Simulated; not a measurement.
## Run report: PtS2, single-point calculation

The run: single-point calculation of PtS2 (P-3m1, 3 atoms in the cell). Method and program: DFT, r2SCAN, plane waves, PAW, no spin polarisation.

The structure was built on a prototype by a generator. The geometry comes from this level: r2scan-rvv10. It belongs to a series of runs on one base structure; here: scf.n_extra_bands = 1. Figures and captions count atoms from 1; the log counts them from 0 in places.

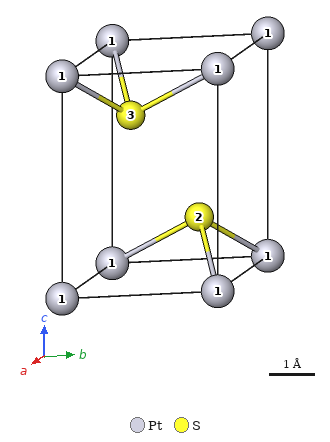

*The input geometry (ball-and-stick view of the cell of the calculation, seen slightly off an axis; atoms are numbered from 1 in the order of the input). An atom can appear more than once, as a periodic image.*

Near neighbours in the periodic cell (some may lie outside the picture): Pt has 6 S at 2.39 Å; S has 3 Pt at 2.39 Å.

### Input
```yaml
crystal:
  lattice:
    - [3.5526415803, 0.0, 0.0]
    - [-1.7763207902, 3.0766778591, 0.0]
    - [0.0, 0.0, 5.122711045]
  atoms:
    - { symbol: Pt, position: [0.0, 0.0, 0.0] }
    - { symbol: S, position: [0.3333333333, 0.6666666667, 0.2392599773] }
    - { symbol: S, position: [0.6666666667, 0.3333333333, 0.7607400227] }
kpoints:
  mp_grid: { grid: [6, 6, 4] }
hamiltonian:
  xc: r2scan
scf:
  occupations: { method: fixed }
  n_extra_bands: 1
output:
  forces: true
  stress: true
  eigenvalues: true
```

Run on 4 threads of Arm Neoverse V1, 112 GiB of memory available, shared host.

Run as:
```bash
dft run input.yaml --threads 4 --pin off --max-ram 3686MiB --backend cpu --events-out ev --progress --plain --runs-dir out
```

### The program's output
```
scf.n_extra_bands = 1 over 15 filled bands (N_el = 30.0): the run solves 16 bands
Engine: dft, aarch64-unknown-linux-gnu
Pseudopotentials: kind: paw
Pseudopotential: Pt, paw, valence charge 18, recommended cutoff 500 eV (meta_gga), Pt.paw
Pseudopotential: S, paw, valence charge 6, recommended cutoff 500 eV (meta_gga), S.paw
Functional definition: r2SCAN
  parameter k0 = 0.174
  parameter k1 = 0.065
  parameter a1 = 4.9479
  exchange = r2scan_x(k0 = k0, k1 = k1, a1 = a1)
  correlation = r2scan_c
Crystal: 3 atoms, lattice volume = 55.993 Å³
Basis set: ecut = 500 eV, 1459 PW (Γ), exchange–correlation on 108×108×160 points (64 copies of the dense FFT grid, shifted against one another)
Bands: 16, of which v1, the nominal top of the filled ones, is band 15 counted from 1 (14 counted from 0)
Symmetry: 12 space group operations
Space group: P-3m1 (ITA 164), of the structure as read, at distance tolerance 3.8e-5 Å
k-points: 24 of 144
Non-local potential: Pt, projectors of the file, l = 0: 3, l = 1: 2, l = 2: 2, l = 3: 1
Non-local potential: S, projectors of the file, l = 0: 2, l = 1: 2, l = 2: 2
PAW form: soft (Blöchl's): semilocal exchange-correlation on the pseudo side does not see the compensation charge
PAW frozen core: Pt, regenerated for the run's functional (the file was generated under x = pbe(κ = 0.804, μ = 0.2195149727645171), c = pbe(β = 0.06672455060314922))
PAW frozen core: S, regenerated for the run's functional (the file was generated under x = pbe(κ = 0.804, μ = 0.2195149727645171), c = pbe(β = 0.06672455060314922))
PAW one-centre angular grid: Pt, 590 points (default); XC on 160 Gauss nodes
PAW one-centre angular grid: S, 302 points (default); XC on 160 Gauss nodes
Initial density: superposition of atomic densities (neutral atoms: chi_scale 0, normalization atom), corrected by the library's trained network
Initial wavefunctions: pseudopotential atomic-orbital guess
Functional: x = r2scan, c = r2scan; τ floored in thin density (d = 2e-4 eV/Å³)
SCF iter   1: F=—  HF=-14349.711057 eV  |F-HF|=—  |Δ(HF+E_count)|=         —  Δρ=8.65e-3  dr2=3.87e-2  dr2_τ=8.49e-2  ethr=1.77e-3  ⟨swp⟩=4.9  Hψ=1772  notcnv=0
preconditioner: auto → Resta (q_TF=auto, 2.459 Å⁻¹)  ε∞=10.9  [insulator: Δε(μ)=0.888 eV  Ē_g=7.414 eV  n_scr=22 (ndim 8)  ℏωp=23.3 eV  f_vac=0.018  ε∞_Penn≈10.9]
SCF iter   2: F=—  HF=-14349.744714 eV  |F-HF|=—  |Δ(HF+E_count)|=   3.37e-2  Δρ=4.99e-3  dr2=4.45e-3  dr2_τ=2.05e-3  ethr=1.29e-4  ⟨swp⟩=2.0  Hψ=801  notcnv=0
SCF iter   3: F=—  HF=-14349.745731 eV  |F-HF|=—  |Δ(HF+E_count)|=   1.02e-3  Δρ=2.75e-3  dr2=1.45e-3  dr2_τ=8.51e-5  ethr=1.48e-5  ⟨swp⟩=2.0  Hψ=408  notcnv=0
SCF iter   4: F=—  HF=-14349.746158 eV  |F-HF|=—  |Δ(HF+E_count)|=   4.27e-4  Δρ=2.70e-4  dr2=3.19e-5  dr2_τ=1.85e-6  ethr=4.83e-6  ⟨swp⟩=3.0  Hψ=670  notcnv=0
SCF iter   5: F=—  HF=-14349.746172 eV  |F-HF|=—  |Δ(HF+E_count)|=   1.41e-5  Δρ=6.72e-5  dr2=3.11e-6  dr2_τ=3.37e-7  ethr=1.06e-7  ⟨swp⟩=2.3  Hψ=640  notcnv=0
SCF iter   6: F=—  HF=-14349.746173 eV  |F-HF|=—  |Δ(HF+E_count)|=   4.89e-7  Δρ=1.36e-5  dr2=1.14e-7  dr2_τ=1.87e-8  ethr=1.04e-8  ⟨swp⟩=2.0  Hψ=599  notcnv=0
SCF iter   7: F=-14349.746173 eV  HF=-14349.746173 eV  |F-HF|=1.35e-9  |Δ(HF+E_count)|=   4.04e-8  Δρ=2.92e-6  dr2=5.99e-9  dr2_τ=2.57e-10  ethr=3.33e-10  ⟨swp⟩=4.7  Hψ=1482  notcnv=0
SCF 1 converged in 7 iterations: F = -14349.746173 eV  dr2 = 5.99e-9
  greatest PAW one-centre occupation: 1.000 electrons in one spin orbital (limit 2), on the Pt atom at site 0 (counted from 0), in its partial waves of l = 0
```

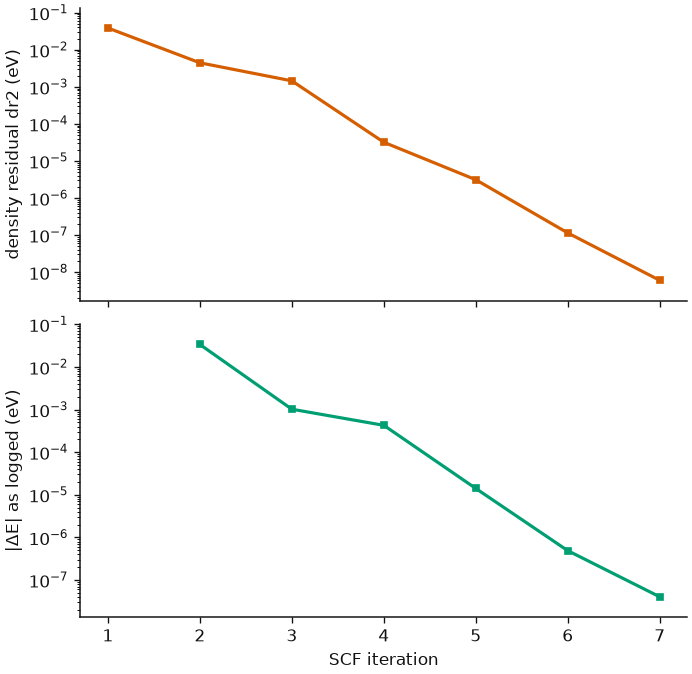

*Convergence of the self-consistent field: density residual dr2 and size of the energy change against the SCF iteration.*

The residual falls at every step.

```
SCF converged after 7 iterations
Free energy (F): -14349.746173 eV
Harris-Foulkes:  -14349.746173 eV  (|F-HF|=1.35e-9)
Internal energy: -14349.746173 eV  (E = F + TS)
E sigma→0 (E₀):  -14349.746173 eV
Fermi energy:    10.358763 eV
--- Per-component energies (eV) ---
  E_band       = -351.113147
  E_kinetic    = 849.654057
  E_local      = -3113.583057  (includes V_loc(G=0)·N_el)
  E_nonlocal   = 256.733145
  E_hartree    = 1229.482259
  E_xc         = -433.495322
  E_vxc        = -526.540967  (∫ρ·V_xc dr)
  E_paw        = -10697.901968  (= ΣΔE_a)
  E_vpaw       = -306.781692  (= ΣTr[D̂ρ^β])
  E_aug_tail   = 0.000159  (compensation charges beyond the density's cutoff)
  E_vtau       = 30.438309  (kinetic-family band-sum trace: ∫τ·v_τ [+ j·A + Jᵃ·Aᵃ] dr)
  E_ewald      = -2440.184416
  E_core_change = -0.451028  (= ΣΔE_core)
  E_smearing   = -0.000000  (= −TS)
  E_closure    = -0.000000  (closes the sum)
  Σ components = -14349.746173   (vs F -14349.746173, Δ=0.00e0)
--- Forces (eV/Å), atoms counted from 1 ---
  atom   1  Pt    -0.00000000    -0.00000000     0.00000000
  atom   2  S      0.00000000     0.00000000    -0.04333794
  atom   3  S     -0.00000000    -0.00000000     0.04333794
  max |Σ_I F_I| component: 2.31e-18 eV/Å
--- Stress (GPa, compression-positive) ---
        1.286567      -0.000000       0.000000
       -0.000000       1.286567       0.000000
        0.000000       0.000000       1.392256
  P = ⅓ Tr σ = 1.3218 GPa (13.218 kbar)
--- Band table (eV; the first three rows and the last of 24) ---
  k-point 0: bands = ["-91.1523", "-44.7599", "-44.7599", "-44.6628", "-5.4165", "-2.4935", "3.3214", "3.6553", "3.6553", "6.4414", "6.4414", "8.2775", "9.2772", "9.2772", "10.3588", "12.6584"]
  k-point 1: bands = ["-91.1523", "-44.7599", "-44.7599", "-44.6628", "-5.2564", "-2.8758", "3.6683", "3.6683", "3.9347", "6.4303", "6.4303", "8.1136", "9.1552", "9.1552", "9.7347", "12.9204"]
  k-point 2: bands = ["-91.1523", "-44.7599", "-44.7599", "-44.6628", "-5.0476", "-3.2794", "3.6814", "3.6814", "4.6687", "6.4196", "6.4196", "7.7204", "9.0421", "9.0421", "9.2628", "13.1924"]
  k-point 23: bands = ["-91.1518", "-44.7764", "-44.7764", "-44.6593", "-3.2240", "-3.2240", "3.9520", "3.9520", "4.0640", "5.9881", "5.9881", "6.6163", "6.8525", "8.3824", "8.3824", "12.6374"]
```

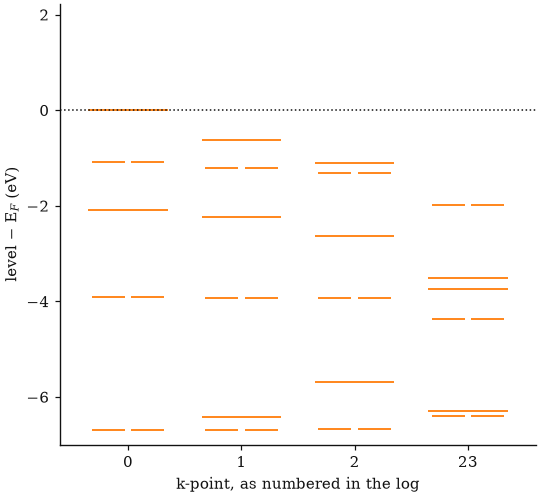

*Kohn–Sham levels near the Fermi level (dotted) at the few k-points that the log prints; levels within 0.02 eV of each other stand side by side.*

Among these points the highest filled and lowest empty levels are 2.28 eV apart; the gap on the full mesh, 0.99 eV, has an edge at a point that isn't printed.

### Key numbers

| quantity | value |
| --- | --- |
| outcome | converged |
| space group (tolerance 0.01 Å) | P-3m1 (164) |
| electrons treated | 30 |
| free energy | −14349.7462 eV |
| Fermi energy | 10.359 eV |
| gap on the k-point mesh | 0.99 eV |
| pressure | 1.32 GPa |
| largest force (length of the vector) | 0.043 eV/Å |
| wall time | 1.4 s (CPU time 4.5 s) |
| peak memory | 0.44 GiB |

Settings chosen away from the usual ones: scf.n_extra_bands = 1. Spin–orbit coupling is left out, which matters for Pt.
